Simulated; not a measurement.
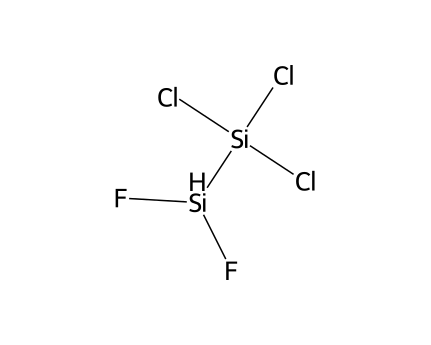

A structural formula.

**Transcribe the drawing into SMILES.**

F[SiH](F)[Si](Cl)(Cl)Cl

**What is the molecular formula?**

Cl3F2HSi2.

**An optimisation with PBE0-D4/def2-TZVP gave a structure of which point group?**

Cs. Other conformers may differ.

The parts below concern this one geometry. Atoms keep their numbers from picture to picture. The geometry was computed by an optimisation with PBE0-D4/def2-TZVP.

### Shape

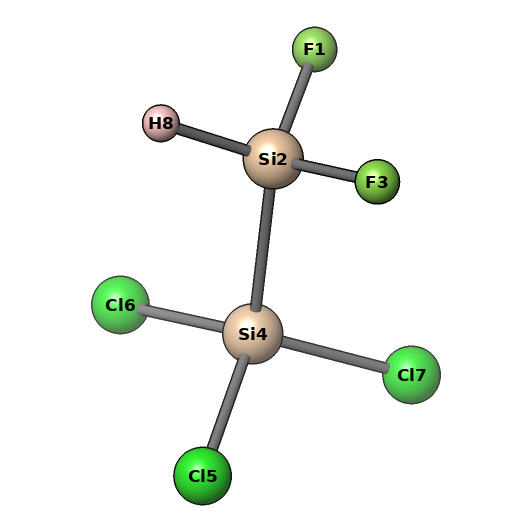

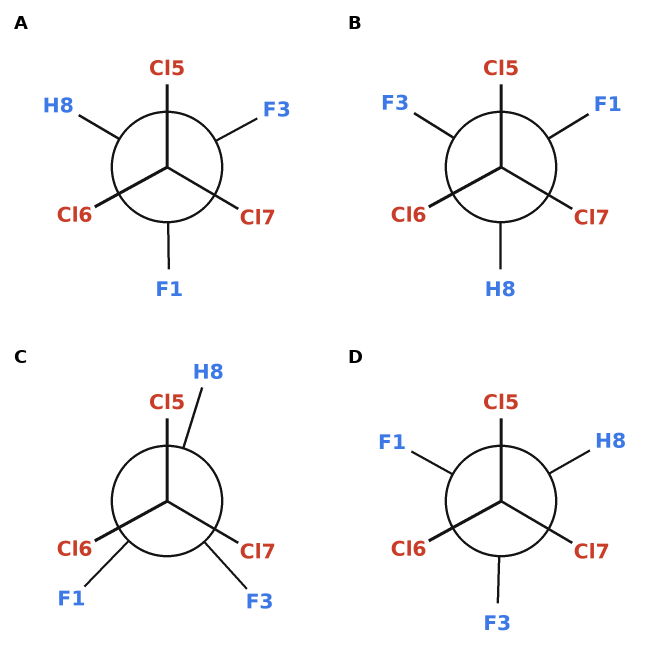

Depth is shown by fading: the farther an atom, the more it takes the colour of the background. Bonds that would overlap in a projection are set slightly apart.

**Which Newman projection shows the view along Si4–Si2, with Si4 in front?**

A. The torsion angle Cl5–Si4–Si2–F1 is 179°, antiperiplanar (anti).

### Vibrations

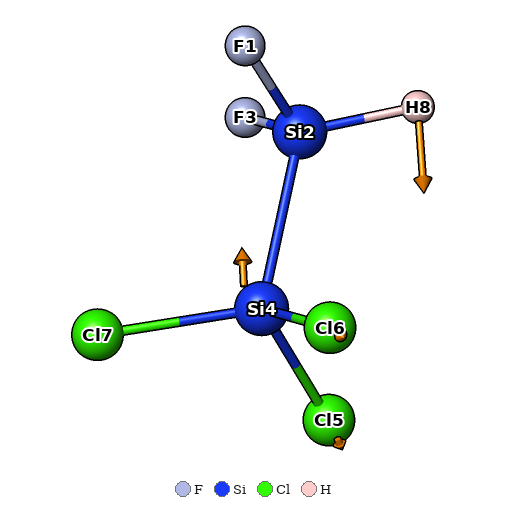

The arrows show one normal mode. Harmonic vibrations computed with RKS PBE0-D4/def2-TZVP at a stationary point of the same level.

**At what wavenumber does it lie?**

559 cm⁻¹; it is mode 11 of 18 counted from the lowest.

### Charges

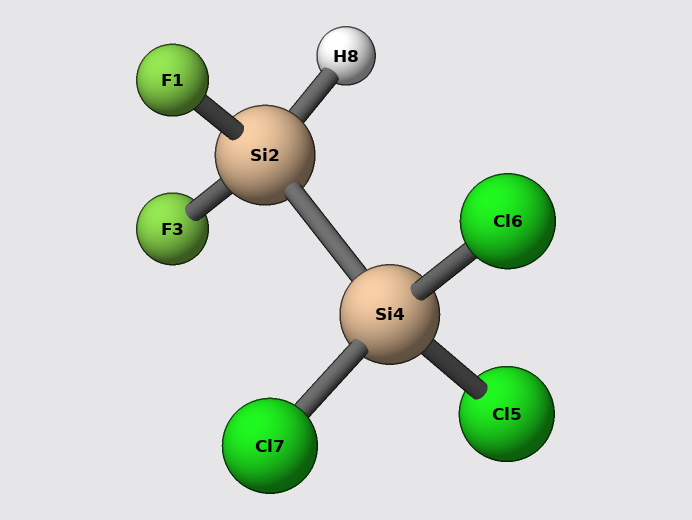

The questions are on Mulliken charges. Properties computed with RKS ωB97M-V/def2-TZVPP.

**Which atom carries the highest charge (most positive or least negative)?**

Si2 (0.65 e).

**And the lowest?**

F1, F3 (−0.29 e).

List the Mulliken charges.

```json
{"atom": "F1", "value (e)": "−0.29"}
{"atom": "Si2", "value (e)": "0.65"}
{"atom": "F3", "value (e)": "−0.29"}
{"atom": "Si4", "value (e)": "0.41"}
{"atom": "Cl5", "value (e)": "−0.16"}
{"atom": "Cl6", "value (e)": "−0.16"}
{"atom": "Cl7", "value (e)": "−0.15"}
{"atom": "H8", "value (e)": "−0.03"}
```

### Electronic properties

Properties computed with RKS PBE0-D4/def2-QZVPP.

What does the calculation give?

- HOMO energy (Kohn–Sham orbital): −8.80 eV
- LUMO energy (Kohn–Sham orbital): −1.18 eV
- HOMO–LUMO gap: 7.62 eV
- dispersion correction: −30.0 kJ/mol

Mulliken values depend strongly on the basis set and can even reverse the polarity of a bond.

Wall-clock times with 8 atoms in the input: wB97M-V/def2-TZVPP single point, 7 s; PBE0-D4/def2-QZVPP single point, 9 s; PBE0-D4/def2-TZVP relaxation, 24 s; PBE0-D4/def2-TZVP vibrational analysis, 2.8 min. They ran on one NVIDIA H100 GPU, with 2 threads of AMD EPYC 7R13. Launch command: `dft run in.yaml --threads 2 --pin off --events-out ev --progress --plain --max-ram 32768MiB --backend cuda --devices 0, --max-vram 18GiB`. This isn't a like-for-like benchmark. The hosts and some GPUs were shared with other jobs. The program was a development build.
